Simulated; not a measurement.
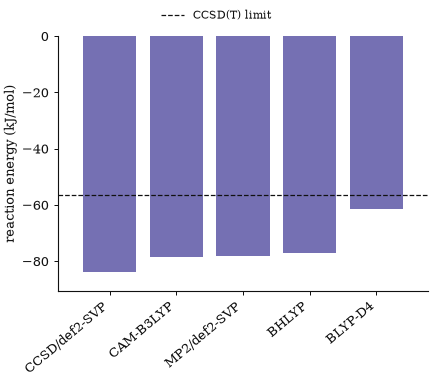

Electronic reaction energy of AlBH₄S₂ ([AlH2][S]BS) + H₂O (O) → BH₃SO (OBS) + AlH₃S ([AlH2][SH]) (SMILES in brackets) at several levels (functionals in def2-TZVPP unless a basis is named), isolated molecules at PBE0-D4 triple-zeta geometries, minima by their frequencies, no zero-point or thermal terms. The line is frozen-core CCSD(T) at the basis limit (MP2 extrapolated from triple and quadruple zeta, plus CCSD(T) less MP2 in a smaller set). No dispersion term is added to CAM-B3LYP and BHLYP. The distance of CCSD/def2-SVP and MP2/def2-SVP to the limit includes basis error. The limit lies 5.4 kJ/mol from CCSD(T)/def2-TZVPP, so the line itself is uncertain by a part of that.

### What do zero-point energy and temperature add?

Zero-point change −0.2 kJ/mol; at 298.15 K and 1 bar the CCSD(T) limit plus thermal terms gives an enthalpy of reaction of −60.2 and a free energy of −63.3 kJ/mol (harmonic PBE0-D4 modes, ideal gas).

### What range do the values span, the line included?

From −84.0 kJ/mol (CCSD/def2-SVP) to −56.4 kJ/mol (CCSD(T) limit).

Known limits of this run: one conformer of each flexible molecule.
